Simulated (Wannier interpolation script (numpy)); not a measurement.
# Spin Hall conductance of a honeycomb Si sheet capped with F on both sides

Honeycomb Si sheet capped with F on both sides, a = 3.967 Å in the plane, relaxed without spin–orbit coupling. PBE with spin–orbit coupling in the unnamed code, Wannier interpolation from 4 × 4 × 1 to 152 × 152 × 1 k-points, with Fermi occupations at 100 K. The spin points along the normal z, the current along x and the field along y; exchanging x and y turns the sign.

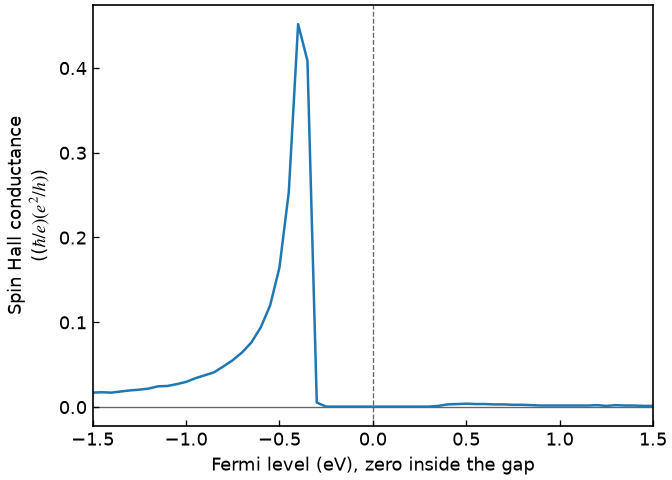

With the Fermi level in the gap the spin Hall conductance is practically zero. The Z₂ index of the filled bands is 0: the sheet is an ordinary insulator. The curve lies farthest from zero at −0.40 eV, with 0.45 (ħ/e)(e²/h). The shift moves the filling alone; the bands stay those of the pure crystal. The sum holds the intrinsic contribution only, without scattering. Whether such a sheet can be made isn't tested here.

Values given without a source come from calculations.

The run (Wannier interpolation script, sums over meshes up to 152×152×1, PBE, spin-orbit, SiF, 4 atoms, k-mesh 4×4×1, cutoff 910 eV) took 4.7 s on 4 threads of Intel Xeon Platinum 8559C (Emerald Rapids), shared host. The earlier runs whose files it reads are not counted.
